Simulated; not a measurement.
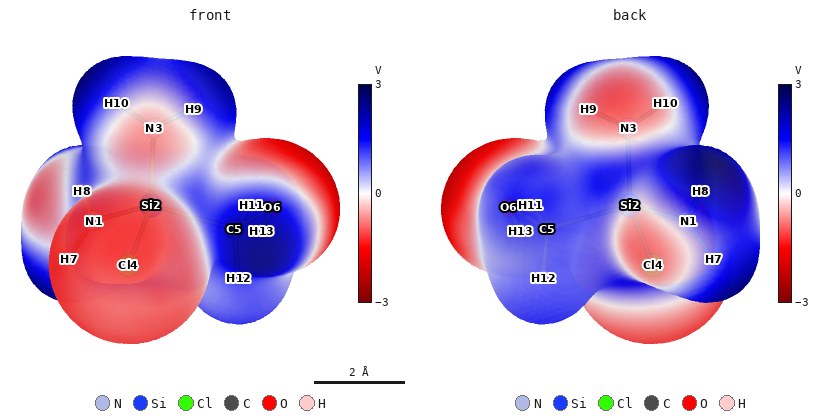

The picture shows: CH7ClN2OSi (SMILES N[Si](N)(Cl)CO). The electrostatic potential painted on the density surface at 0.004 e/bohr³, seen from the front and from behind; the colour scale runs from red (negative) to blue (positive).

All numbers below come from RKS revPBE/6-31G.

Input file:

```
crystal:
  periodic: [false, false, false]
  atoms:
    - { symbol: "N", position_ang: [0.5773, -1.7104, -0.9344] }
    - { symbol: Si, position_ang: [0.3395, -0.1283, -0.2997] }
    - { symbol: "N", position_ang: [1.0206, -0.4588, 1.1823] }
    - { symbol: Cl, position_ang: [1.6075, 1.2156, -1.2758] }
    - { symbol: C, position_ang: [-1.4064, 0.5088, -0.1855] }
    - { symbol: O, position_ang: [-1.626, 1.7431, 0.5792] }
    - { symbol: H, position_ang: [1.5425, -1.8053, -1.1378] }
    - { symbol: H, position_ang: [0.3611, -2.2984, -0.1969] }
    - { symbol: H, position_ang: [0.6995, 0.2335, 1.9118] }
    - { symbol: H, position_ang: [2.05, -0.2565, 1.1485] }
    - { symbol: H, position_ang: [-2.0374, -0.2504, 0.3311] }
    - { symbol: H, position_ang: [-1.8056, 0.6837, -1.1515] }
    - { symbol: H, position_ang: [-1.3021, 2.4886, 0.0436] }
basis:
  gaussian: { orbitals: "6-31G" }
hamiltonian:
  xc: revpbe
relax:
  f_tol: 0.02
  max_steps: 40
scf:
  lower_state_search: "off"
output:
  orbitals: {}
```

Launched as:

```sh
dft run input.yaml --threads 1 --pin off --max-ram 2048MiB --backend cpu --events-out ev --progress --plain --runs-dir out
```

The fields are those of the relaxed geometry.

> Describe the electrostatic potential map.

The most negative region (about −2.0 V) lies over O6, the most positive (about +2.6 V) over H7, H8 and H10. O6 is a likely acceptor of a hydrogen bond.

Run time: the revPBE/6-31G relaxation behind this (13 atoms in its input) needed 46 s of wall time on one thread of Arm Neoverse V2. The host was shared with other jobs. The program was a development build.
